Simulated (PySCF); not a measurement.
# C₄H₅F₃O₂: what the fields show

Input file:

```
{"job": {"kind": "sp", "xc": "wB97X", "basis": "ma-def2-TZVP", "d3": "d3bj", "grid": 2}, "charge": 0, "multiplicity": 1}
C     -2.407776     0.103075    -0.165019
C     -1.072727    -0.570926    -0.169212
O     -0.786012    -1.574844    -0.756667
O     -0.196466     0.115654     0.607001
C      1.131529    -0.342211     0.635652
C      1.998433     0.563728    -0.210987
F      2.019287     1.810238     0.259645
F      3.251476     0.106931    -0.220194
F      1.561244     0.614042    -1.468246
H     -3.119289    -0.487527    -0.751663
H     -2.765619     0.222377     0.867478
H     -2.308415     1.111041    -0.593779
H      1.493447    -0.304161     1.672071
H      1.202965    -1.365999     0.241599
```

Command:

```sh
OMP_NUM_THREADS=1 python redox_run.py task.json out
```

Geometry: PBE0-D3(BJ)/def2-SVP.

All numbers below come from PySCF 2.14.0, density-fitted response routines, DFT single point, gas phase, functional wB97X.

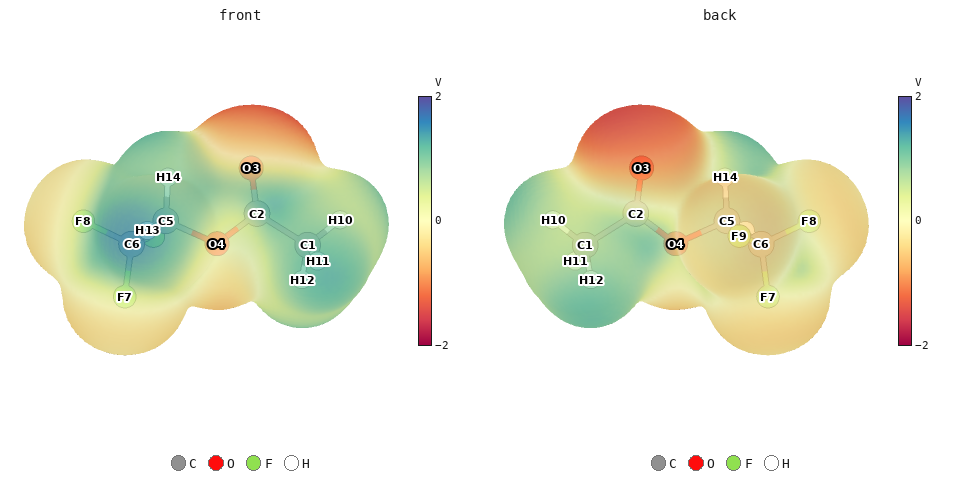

Figure 1. The electrostatic potential painted on the density surface at 0.002 e/bohr³, seen from the front and from behind; red is negative and blue positive.

### Where is the surface potential most negative and most positive?

The most negative region (about −1.4 V) lies over O3, the most positive (about +1.5 V) over H13. O3 is a likely acceptor of a hydrogen bond.

### What dipole moment does the calculation give?

Its dipole moment is 2.49 D.

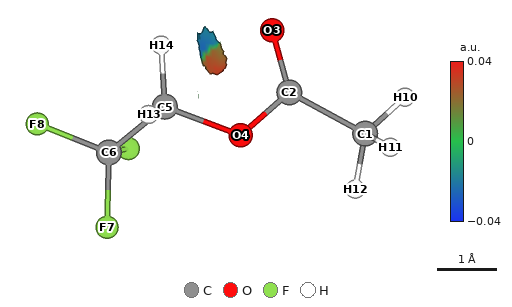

Figure 2. Non-covalent interaction (NCI) plot: the surface where the reduced density gradient is 0.5, for densities under 0.05 a.u., coloured by sign(λ₂)ρ; seen at a tilt.

### What holds or crowds the atoms apart from the covalent bonds?

H14···O3 (2.2 Å): a weak contact, attractive (blue-green) on one side and crowded (olive to red) on the other.

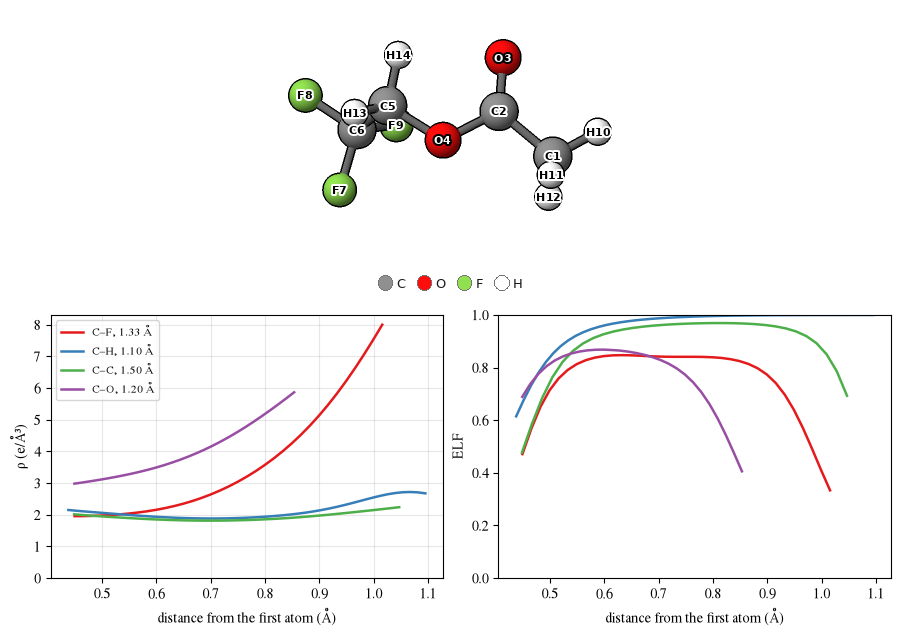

Figure 3. Total electron density and electron localisation function along straight lines between neighbouring atoms. The curves leave out the atomic cores. The structure is drawn too.

### What kind of bonding do the profiles show?

C–F (1.33 Å): ρ at the midpoint is about 2.4 e/Å³; the ELF peaks at about 0.85 between the atoms; a polar covalent bond.
C–H (1.10 Å): the density is about 2 e/Å³ at the midpoint; the ELF climbs to about 1 towards the hydrogen, as it does in any bond to H; a covalent bond by its length.
C–C (1.50 Å): ρ is about 1.8 e/Å³ halfway; the ELF peaks at about 0.95 between the atoms; a shared electron pair.
C–O (1.20 Å): ρ is about 3.5 e/Å³ halfway; the ELF peaks at about 0.85 between the atoms: a multiple bond.

A run of the PySCF calculation behind this (14 atoms in its input) took 49 s of wall time on one thread of Intel Xeon Platinum 8488C, with a peak memory of 1.5 GiB. The host was shared, so the time is rough.
